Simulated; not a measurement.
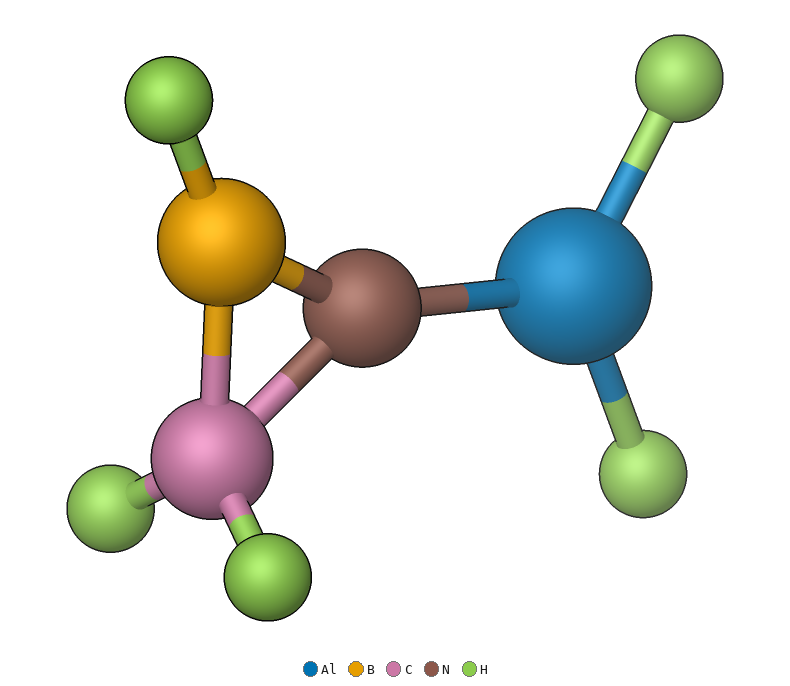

The geometry was computed by an optimisation with PBE0-D4/def2-TZVP. No frequency run is at hand to confirm it as a minimum. Properties computed with RKS PBE0-D4/def2-TZVPP.

> Estimate the HOMO energy (Kohn–Sham orbital).

−7.75 eV.

> What is the dispersion correction?

−12.7 kJ/mol.

> Estimate the LUMO energy (Kohn–Sham orbital).

−1.44 eV.

Cost: a run of the PBE0-D4/def2-TZVPP calculation behind this (9 atoms in its input) took 4.7 s on 2 threads of Intel Xeon Platinum 8259CL. The host was shared, and the program was a development build.
